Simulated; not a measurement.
Single-point calculation of YTl

- system: YTl (Pm-3m, 2 atoms in the cell)
- method: DFT, PBE, norm-conserving pseudopotentials, the program's default files, scalar-relativistic

It belongs to a series of runs on one base structure; here: norm-conserving files.

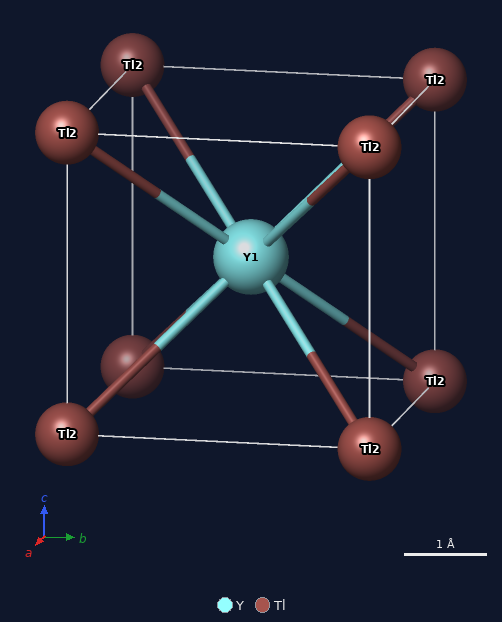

Fig. 1: The input geometry (ball-and-stick view of the cell of the calculation, seen slightly off an axis; atoms are numbered from 1 in the order of the input).

**The input**
```yaml
crystal:
  lattice:
    - [3.7990762364, 0.0, 0.0]
    - [0.0, 3.7990762364, 0.0]
    - [0.0, 0.0, 3.7990762364]
  atoms:
    - { symbol: "Y", position: [0.5, 0.5, 0.5] }
    - { symbol: Tl, position: [0.0, 0.0, 0.0] }
kpoints:
  mp_grid: { grid: [11, 11, 11] }
scf:
  occupations: { method: fermi_dirac, width: 0.05 }
hamiltonian:
  xc: pbe
  pseudopotentials: { kind: nc }
output:
  forces: true
  stress: true
  eigenvalues: true
  efg: { contact_densities: true }
```

Command:
```bash
dft run input.yaml --threads 1 --pin off --max-ram 2048MiB --backend cpu --events-out ev --progress --plain --runs-dir out
```

**The program's output**
```
Error: output.efg without hamiltonian.pseudopotentials.kind: paw|paw_fr|all_electron or hamiltonian.pseudopotentials.kind: all_electron — the all-electron EFG reconstruction needs the PAW one-centre densities; drop the efg request, or set kind: paw (paw_fr under spin-orbit coupling) (under a functional that reads the kinetic-energy density, kind: paw is refused in some combinations and carries risks of its own in the rest: see hamiltonian.xc for the refusals and hamiltonian.pseudopotentials.kind for the risks, both in the input reference; kind: paw is refused beside gw.static_remainder)
```

**Outcome**

```csv
quantity,value
outcome,refused by the program
space group (tolerance 0.01 Å),Pm-3m (221)
hardware,"1 thread of INTEL XEON PLATINUM @ 2.30GHz (Emerald Rapids), 24 GiB of memory available, shared host"
```

**Diagnosis**

The program refused the input: “output.efg without hamiltonian.pseudopotentials.kind: paw|paw_fr|all_electron or hamiltonian.pseudopotentials.kind: all_electron — the all-electron EFG reconstruction needs the PAW one-centre densities …”

Run time: the run behind this (2 atoms in its input) lasted 0.02 s of wall time on one thread of Intel Xeon Platinum 8581C (Emerald Rapids). The machine was shared, and the program was a development build.
